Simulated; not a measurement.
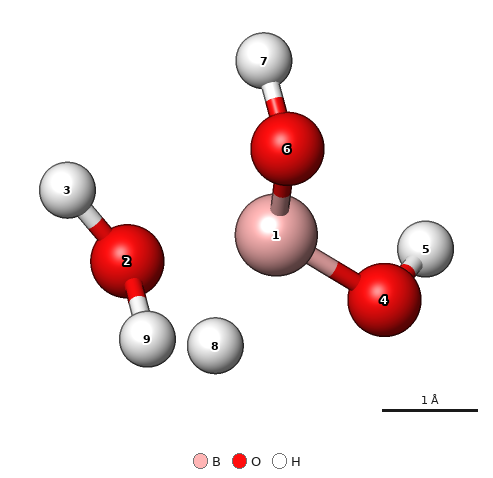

Fig. 1: The structure as given in the input (ball-and-stick view, seen at a tilt; atoms are numbered from 1 in the order of the input).

# BH₅O₃: geometry relaxation

- system: BH₅O₃
- method: RKS PBE0/def2-SVP

The input holds or restrains some coordinates. It belongs to a series of runs on one base structure; here: pulled along the bonds that form and break, towards end B. Figures and captions count atoms from 1; the log counts them from 0 in places.

What the program printed
```
The last accepted step is kept in [file] (removed where the run ends without a failure and the disk answers)
Engine: dft, x86_64-unknown-linux-gnu
Functional definition: PBE0
  parameter a = 0.25
  parameter kappa = 0.804
  parameter beta = 0.06672455060314922
  exchange = (1 - a)*pbe_x(kappa = kappa, mu = beta*pi^2/3) + a*exact_x
  correlation = pbe_c(beta = beta)
863 factors; integrals over basis functions are off by at most 4.2e-4 eV
mean field evaluation 1: about -6877.8441 eV, gradient 6.7e1 eV
mean field evaluation 2: about -6868.2977 eV, gradient 9.9e1 eV
mean field evaluation 4: about -6885.7536 eV, gradient 2.9e0 eV
mean field evaluation 8: about -6885.8199 eV, gradient 3.8e-2 eV
mean field -6885.81990281 eV, -253.0492140520 hartree, gradient 2.5e-5 eV, S^2 0.000000; 0 other end points of the search recorded, 0 dependent functions left out
the calculation of the forces begins
reference -6885.81992554 eV, -253.0492148872 hartree; 17, 17 occupied and 64, 64 virtual orbitals, 863 factors
relax step   1: F+E_penalty+E_count = -6885.81990281 eV  Δ(F+E_penalty+E_count) = +0.000e0 eV  max|allowed force component| = 4.047e0 eV/Å  E_restraint = 27.08387916 eV  max|allowed force component, restraints' pulls added| = 3.258e1 eV/Å  Δτ_max = 0.0000 Å  (26 SCF iters, accepted)
  distance B 0 - H 7 = 1.4900 Å
  distance H 8 - O 1 = 1.2328 Å
  distance B 0 - O 1 = 1.7600 Å
  distance H 8 - H 7 = 0.8887 Å
these checks for a lower state are left out or cut short: starts, cluster_reference, orbital_swaps, neighbouring_geometries, increment
864 factors; integrals over basis functions are off by at most 1.1e-3 eV
mean field evaluation 16: about -6885.1455 eV, gradient 1.5e1 eV
mean field -6886.47480199 eV, -253.0732811527 hartree, gradient 9.8e-6 eV, S^2 0.000000; 0 other end points of the search recorded, 0 dependent functions left out
the calculation of the forces begins
reference -6886.47482454 eV, -253.0732819817 hartree; 17, 17 occupied and 64, 64 virtual orbitals, 864 factors
relax step   2: F+E_penalty+E_count = -6886.47480199 eV  Δ(F+E_penalty+E_count) = -6.549e-1 eV  max|allowed force component| = 5.010e0 eV/Å  E_restraint = 11.86581453 eV  max|allowed force component, restraints' pulls added| = 1.954e1 eV/Å  Δτ_max = 0.1949 Å  (36 SCF iters, accepted)
  distance B 0 - H 7 = 1.3828 Å
  distance H 8 - O 1 = 1.1563 Å
  distance B 0 - O 1 = 2.0079 Å
  distance H 8 - H 7 = 1.2517 Å
these checks for a lower state are left out or cut short: starts, cluster_reference, orbital_swaps, neighbouring_geometries, increment
864 factors; integrals over basis functions are off by at most 7.6e-4 eV
mean field -6887.54231415 eV, -253.1125115011 hartree, gradient 7.9e-6 eV, S^2 0.000000; 0 other end points of the search recorded, 0 dependent functions left out
the calculation of the forces begins
reference -6887.54233645 eV, -253.1125123206 hartree; 17, 17 occupied and 64, 64 virtual orbitals, 864 factors
relax step   3: F+E_penalty+E_count = -6887.54231415 eV  Δ(F+E_penalty+E_count) = -1.068e0 eV  max|allowed force component| = 3.577e0 eV/Å  E_restraint = 2.85837132 eV  max|allowed force component, restraints' pulls added| = 9.669e0 eV/Å  Δτ_max = 0.1948 Å  (34 SCF iters, accepted)
  distance B 0 - H 7 = 1.2507 Å
  distance H 8 - O 1 = 1.0247 Å
  distance B 0 - O 1 = 2.2854 Å
  distance H 8 - H 7 = 1.5749 Å
these checks for a lower state are left out or cut short: starts, cluster_reference, orbital_swaps, neighbouring_geometries, increment
863 factors; integrals over basis functions are off by at most 8.2e-4 eV
mean field evaluation 32: about -6887.3203 eV, gradient 1.4e1 eV
mean field -6888.04810833 eV, -253.1310990945 hartree, gradient 8.0e-6 eV, S^2 0.000000; 0 other end points of the search recorded, 0 dependent functions left out
the calculation of the forces begins
reference -6888.04813005 eV, -253.1310998928 hartree; 17, 17 occupied and 64, 64 virtual orbitals, 863 factors
relax step   4: F+E_penalty+E_count = -6888.04810833 eV  Δ(F+E_penalty+E_count) = -5.058e-1 eV  max|allowed force component| = 8.351e-1 eV/Å  E_restraint = 0.13114401 eV  max|allowed force component, restraints' pulls added| = 2.577e0 eV/Å  Δτ_max = 0.1905 Å  (35 SCF iters, accepted)
  distance B 0 - H 7 = 1.1878 Å
  distance H 8 - O 1 = 0.9598 Å
  distance B 0 - O 1 = 2.5483 Å
  distance H 8 - H 7 = 1.8108 Å
these checks for a lower state are left out or cut short: starts, cluster_reference, orbital_swaps, neighbouring_geometries, increment
863 factors; integrals over basis functions are off by at most 8.3e-4 eV
mean field -6888.34934522 eV, -253.1421693459 hartree, gradient 1.9e-5 eV, S^2 0.000000; 0 other end points of the search recorded, 0 dependent functions left out
the calculation of the forces begins
reference -6888.34936736 eV, -253.1421701595 hartree; 17, 17 occupied and 64, 64 virtual orbitals, 863 factors
relax step   5: F+E_penalty+E_count = -6888.34934522 eV  Δ(F+E_penalty+E_count) = -3.012e-1 eV  max|allowed force component| = 8.134e-1 eV/Å  E_restraint = 0.02853921 eV  max|allowed force component, restraints' pulls added| = 8.134e-1 eV/Å  Δτ_max = 0.1992 Å  (28 SCF iters, accepted)
  distance B 0 - H 7 = 1.2103 Å
  distance H 8 - O 1 = 0.9773 Å
  distance B 0 - O 1 = 2.6203 Å
  distance H 8 - H 7 = 1.8779 Å
these checks for a lower state are left out or cut short: starts, cluster_reference, orbital_swaps, neighbouring_geometries, increment
863 factors; integrals over basis functions are off by at most 8.1e-4 eV
mean field -6888.48450769 eV, -253.1471364749 hartree, gradient 8.3e-6 eV, S^2 0.000000; 0 other end points of the search recorded, 0 dependent functions left out
the calculation of the forces begins
reference -6888.48452976 eV, -253.1471372862 hartree; 17, 17 occupied and 64, 64 virtual orbitals, 863 factors
relax step   6: F+E_penalty+E_count = -6888.48450769 eV  Δ(F+E_penalty+E_count) = -1.352e-1 eV  max|allowed force component| = 8.491e-1 eV/Å  E_restraint = 0.01908836 eV  max|allowed force component, restraints' pulls added| = 7.857e-1 eV/Å  Δτ_max = 0.2000 Å  (35 SCF iters, accepted)
  distance B 0 - H 7 = 1.2056 Å
  distance H 8 - O 1 = 0.9846 Å
  distance B 0 - O 1 = 2.6143 Å
  distance H 8 - H 7 = 1.8791 Å
these checks for a lower state are left out or cut short: starts, cluster_reference, orbital_swaps, neighbouring_geometries, increment
863 factors; integrals over basis functions are off by at most 7.7e-4 eV
mean field -6888.49475825 eV, -253.1475131763 hartree, gradient 2.1e-5 eV, S^2 0.000000; 0 other end points of the search recorded, 0 dependent functions left out
the calculation of the forces begins
reference -6888.49478019 eV, -253.1475139825 hartree; 17, 17 occupied and 64, 64 virtual orbitals, 863 factors
relax step   7: F+E_penalty+E_count = -6888.49475825 eV  Δ(F+E_penalty+E_count) = -1.025e-2 eV  max|allowed force component| = 1.768e0 eV/Å  E_restraint = 0.01250918 eV  max|allowed force component, restraints' pulls added| = 1.768e0 eV/Å  Δτ_max = 0.1932 Å  (28 SCF iters, accepted)
  distance B 0 - H 7 = 1.2070 Å
  distance H 8 - O 1 = 0.9956 Å
  distance B 0 - O 1 = 2.6259 Å
  distance H 8 - H 7 = 1.8691 Å
these checks for a lower state are left out or cut short: starts, cluster_reference, orbital_swaps, neighbouring_geometries, increment
863 factors; integrals over basis functions are off by at most 8.1e-4 eV
mean field evaluation 64: about -6888.5906 eV, gradient 2.2e-1 eV
mean field -6888.59075675 eV, -253.1510410559 hartree, gradient 1.2e-5 eV, S^2 0.000000; 0 other end points of the search recorded, 0 dependent functions left out
the calculation of the forces begins
reference -6888.59077846 eV, -253.1510418538 hartree; 17, 17 occupied and 64, 64 virtual orbitals, 863 factors
relax step   8: F+E_penalty+E_count = -6888.59075675 eV  Δ(F+E_penalty+E_count) = -9.600e-2 eV  max|allowed force component| = 8.024e-1 eV/Å  E_restraint = 0.01197984 eV  max|allowed force component, restraints' pulls added| = 8.097e-2 eV/Å  Δτ_max = 0.0813 Å  (28 SCF iters, accepted)
```

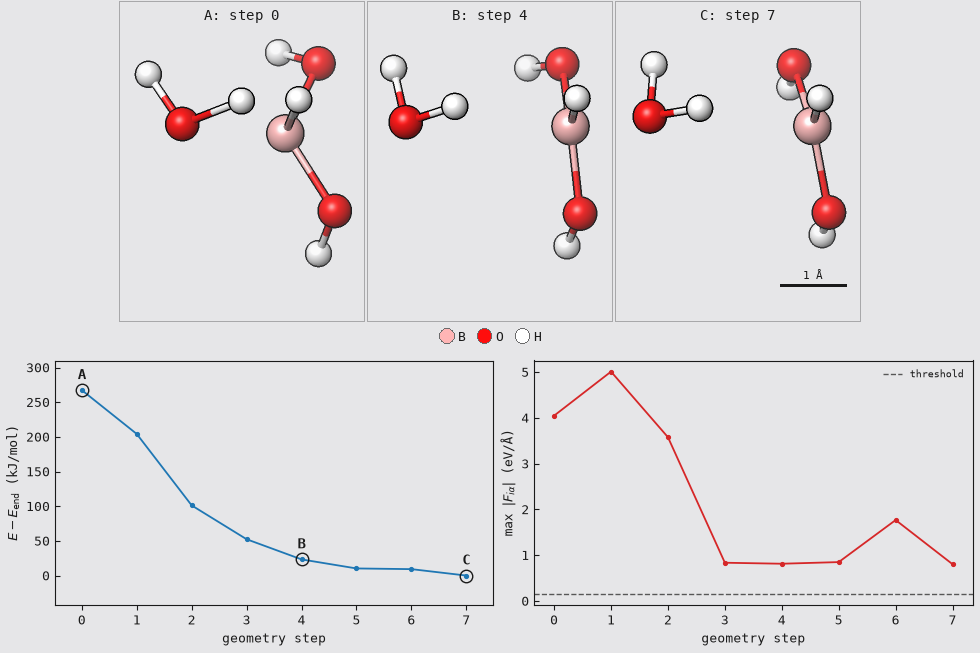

Fig. 2: Frames of the restrained relaxation (ball-and-stick view, seen at a tilt) above the curves, on which the letters mark them (the first geometry is step 0 here and step 1 in the log).

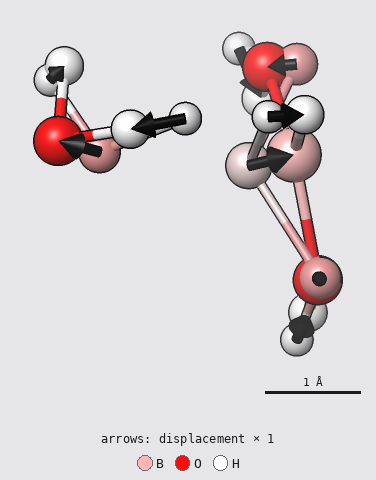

Fig. 3: Start (faint) and end (solid) with the displacements as black arrows, at true length (ball-and-stick view, seen at a tilt). The two geometries are laid on each other by the best rigid fit. The largest move after the best rigid fit is that of H9, 0.59 Å. By element the largest moves are H 0.59 Å, B 0.53 Å, O 0.50 Å. Among the contacts that change: B1–H8 1.490 → 1.198 Å, O2–H9 1.233 → 0.984 Å, B1–O4 1.410 → 1.355 Å, O2–H3 1.010 → 0.965 Å. Among the angles that change: O4–B1–H8 96.8° → 116.6°, O6–B1–H8 101.3° → 116.0°, H3–O2–H9 114.8° → 101.6°. After 7 geometry steps the energy has fallen by 267.3 kJ/mol. Largest force component: 4 eV/Å at the start, 0.8 eV/Å at the end. (Atoms are counted from 1 in the order of the input.)

```
  distance B 0 - H 7 = 1.1981 Å
  distance H 8 - O 1 = 0.9836 Å
  distance B 0 - O 1 = 2.6117 Å
  distance H 8 - H 7 = 1.8657 Å
863 factors; integrals over basis functions are off by at most 8.1e-4 eV
mean field -6888.59075675 eV, -253.1510410559 hartree, gradient 1.2e-5 eV, S^2 0.000000; 1 other end points of the search recorded, 0 dependent functions left out
the calculation of the forces begins
reference -6888.59077846 eV, -253.1510418538 hartree; 17, 17 occupied and 64, 64 virtual orbitals, 863 factors
Total energy: -6888.59077846 eV, -253.1510418538 hartree
Atom 0 at     0.020737     0.410506    -0.326860 Å, force     0.006765    -0.269167    -0.108942 eV/Å
Atom 1 at    -0.073063     0.041090     2.256901 Å, force     0.172162     0.744774    -0.265295 eV/Å
Atom 2 at    -1.000429    -0.076788     2.017625 Å, force     0.005138     0.000519     0.004253 eV/Å
Atom 3 at     1.194748    -0.131307    -0.733361 Å, force    -0.052656    -0.000755    -0.069935 eV/Å
Atom 4 at     1.159488    -1.035108    -1.061979 Å, force    -0.051862     0.004692     0.041215 eV/Å
Atom 5 at    -1.222912    -0.143074    -0.429540 Å, force     0.002063     0.007850    -0.079326 eV/Å
Atom 6 at    -1.265286    -1.031816    -0.797359 Å, force     0.080969     0.010628     0.018739 eV/Å
Atom 7 at     0.064748     1.530564     0.096239 Å, force     0.007177     0.303812    -0.051934 eV/Å
Atom 8 at     0.123769     0.918133     1.857533 Å, force    -0.169756    -0.802353     0.511227 eV/Å
Dipole moment:    -0.255494    -0.389171    -0.405613 e Å
```

Trajectory as extended XYZ (Å, eV, eV/Å), 8 frames, from step=1 to step=8
```
9
Properties=species:S:1:pos:R:3:forces:R:3 step=1 energy=-6885.81990
B     0.0000    0.0000    0.0000    0.3975   4.0473   0.2547
O     0.0000    0.0000    1.7600   -1.7704  -3.3599   0.0328
H    -0.9095   -0.2814    2.0971    1.7015   0.5199  -0.5067
O     1.2211    0.0000   -0.7050   -0.4358  -3.1215   1.2190
H     1.5209   -0.9519   -0.8599   -0.4553   1.8681   0.1023
O    -1.2211    0.0000   -0.7050   -0.1591  -3.0039   1.7826
H    -1.7308   -0.8467   -0.4965    0.7531   1.7296  -0.5374
H     0.0668    1.4124    0.4698    0.1662   1.7331  -1.9091
H     0.0544    1.1498    1.3187   -0.1977  -0.4128  -0.4382
9
Properties=species:S:1:pos:R:3:forces:R:3 step=2 energy=-6886.47480
B     0.0039    0.0949   -0.1009    0.6100   5.0099  -0.2116
O     0.0014   -0.0033    1.9046   -0.0996   0.9281  -1.4130
H    -0.9136   -0.2847    2.1049    0.4352   0.6789   0.0432
O     1.2348   -0.0144   -0.7133    0.0528  -2.5466   0.8128
H     1.5158   -0.9476   -0.8581   -0.2319   0.8721  -0.1715
O    -1.2341   -0.0145   -0.7141   -0.5155  -2.4273   1.2720
H    -1.7243   -0.8416   -0.4946    0.4601   0.8267  -0.5292
H     0.0685    1.4240    0.2752   -0.1104  -0.4432  -0.2151
H     0.0495    1.0693    1.4755   -0.6008  -2.8987   0.4126
9
Properties=species:S:1:pos:R:3:forces:R:3 step=3 energy=-6887.54231
B     0.0121    0.2179   -0.2445    0.0972   3.5773  -0.5123
O     0.0102    0.0232    2.0326    0.0051   0.9010  -0.7315
H    -0.9146   -0.2701    2.1087    0.3397   0.6918   0.0090
O     1.2505   -0.0378   -0.7173    0.3712  -1.4164   0.4048
H     1.5118   -0.9508   -0.8610   -0.1037  -0.2249  -0.3443
O    -1.2503   -0.0353   -0.7158   -0.2258  -1.2101   0.6412
H    -1.7180   -0.8451   -0.4968    0.1868  -0.2284  -0.3229
H     0.0653    1.4098    0.1307   -0.1685  -0.0739   0.0466
H     0.0347    0.9705    1.6428   -0.5020  -2.0164   0.8094
9
Properties=species:S:1:pos:R:3:forces:R:3 step=4 energy=-6888.04811
B     0.0131    0.3439   -0.3873    0.2016   0.2406  -0.4861
O     0.0134    0.0217    2.1406   -0.1850  -0.7167   0.1688
H    -0.9150   -0.2521    2.1119    0.2197   0.3219   0.0528
O     1.2746   -0.0705   -0.7159   -0.7105   0.0069   0.3911
H     1.4977   -0.9829   -0.8748   -0.2625  -0.5399  -0.2845
O    -1.2678   -0.0574   -0.7159    0.6636   0.1721   0.3682
H    -1.6990   -0.8780   -0.5013    0.2970  -0.6020  -0.1918
H     0.0610    1.4485    0.0469   -0.1007   0.8351   0.0598
H     0.0238    0.9091    1.7751   -0.1231   0.2819  -0.0782
9
Properties=species:S:1:pos:R:3:forces:R:3 step=5 energy=-6888.34934
B     0.0227    0.4306   -0.4215   -0.0579  -0.0530   0.1702
O    -0.0142   -0.0314    2.1575   -0.2804   0.2756  -0.1364
H    -0.9707   -0.1947    2.1771    0.3432   0.2116  -0.0174
O     1.2326   -0.0875   -0.6972    0.5015  -0.3986  -0.0306
H     1.3633   -1.0198   -0.9096   -0.4105   0.2122  -0.0371
O    -1.2245   -0.0564   -0.6569   -0.7571  -0.6054   0.3499
H    -1.5310   -0.9747   -0.5471    0.8134   0.6160  -0.3677
H     0.0656    1.5578    0.0170   -0.0552   0.2429  -0.2495
H     0.0580    0.8585    1.7599   -0.0969  -0.5014   0.3186
9
Properties=species:S:1:pos:R:3:forces:R:3 step=6 energy=-6888.48451
B     0.0336    0.4350   -0.4063   -0.2792  -0.0797   0.4749
O    -0.1101   -0.0537    2.1579    0.1251   0.6768  -0.0649
H    -1.0772   -0.0467    2.0950    0.3072   0.1152  -0.0805
O     1.2209   -0.0728   -0.7829    0.3816  -0.3679  -0.1243
H     1.2910   -1.0085   -1.0026   -0.2460   0.1174  -0.0530
O    -1.2180   -0.0944   -0.4829   -0.3441  -0.4878  -0.0691
H    -1.3677   -1.0493   -0.5784    0.4489   0.5299  -0.1798
H     0.0857    1.5412    0.0703   -0.0476   0.3452  -0.3246
H     0.1437    0.8314    1.8092   -0.3460  -0.8491   0.4213
9
Properties=species:S:1:pos:R:3:forces:R:3 step=7 energy=-6888.49476
B     0.0247    0.4058   -0.3091   -0.2310   0.0553  -0.5274
O    -0.0879    0.0231    2.2864   -0.9768   1.0276  -1.0390
H    -1.0422   -0.0372    2.0135    1.3027   0.0558   0.4152
O     1.1975   -0.1055   -0.7434    0.1835  -0.6498  -0.0927
H     1.2044   -1.0218   -1.0703   -0.1485   0.5341   0.2192
O    -1.2278   -0.1209   -0.4484   -0.1494  -1.7677  -0.3732
H    -1.2981   -1.0715   -0.7574    0.3112   1.7601   0.5142
H     0.0580    1.5459    0.0856    0.0271   0.0802   0.0533
H     0.1733    0.8642    1.8222   -0.3189  -1.0956   0.8303
9
Properties=species:S:1:pos:R:3:forces:R:3 step=8 energy=-6888.59076
B     0.0207    0.4105   -0.3269    0.0068  -0.2692  -0.1089
O    -0.0731    0.0411    2.2569    0.1722   0.7448  -0.2653
H    -1.0004   -0.0768    2.0176    0.0051   0.0005   0.0043
O     1.1947   -0.1313   -0.7334   -0.0527  -0.0008  -0.0699
H     1.1595   -1.0351   -1.0620   -0.0519   0.0047   0.0412
O    -1.2229   -0.1431   -0.4295    0.0021   0.0078  -0.0793
H    -1.2653   -1.0318   -0.7974    0.0810   0.0106   0.0187
H     0.0647    1.5306    0.0962    0.0072   0.3038  -0.0519
H     0.1238    0.9181    1.8575   -0.1698  -0.8024   0.5112
```

The run was set up as follows.

Input file
```yaml
crystal:
  periodic: [false, false, false]
  atoms:
    - { symbol: B, position_ang: [0.0, 0.0, 0.0] }
    - { symbol: O, position_ang: [0.0, 0.0, 1.76] }
    - { symbol: H, position_ang: [-0.9095, -0.2814, 2.0971] }
    - { symbol: O, position_ang: [1.2211, 0.0, -0.705] }
    - { symbol: H, position_ang: [1.5209, -0.9519, -0.8599] }
    - { symbol: O, position_ang: [-1.2211, 0.0, -0.705] }
    - { symbol: H, position_ang: [-1.7308, -0.8467, -0.4965] }
    - { symbol: H, position_ang: [0.0668, 1.4124, 0.4698] }
    - { symbol: H, position_ang: [0.0544, 1.1498, 1.3187] }
basis:
  gaussian: { orbitals: def2-SVP }
hamiltonian:
  xc: pbe0
relax:
  f_tol: 0.15
  max_steps: 25
  restrain:
    - { distance: [0, 7], at: 1.19, k: 30.0 }
    - { distance: [8, 1], at: 1.01, k: 30.0 }
    - { distance: [0, 1], at: 2.61, k: 30.0 }
    - { distance: [8, 7], at: 1.86, k: 30.0 }
```

Launch command:
```bash
dft run input.yaml --threads 2 --pin off --max-ram 3072MiB --backend cpu --events-out ev --progress --plain --runs-dir out
```

Key numbers

```csv
quantity,value
outcome,converged under the restraints of the input
total energy,−6888.5908 eV
mean-field energy,−6888.5908 eV
"largest force (length of the vector) at the end, held atoms and coordinates included",0.966 eV/Å
hardware,"2 threads of AMD EPYC (Zen 5), 32 GiB of memory available, shared host"
wall time,4.8 s (CPU time 9 s)
peak memory,0.17 GiB
```
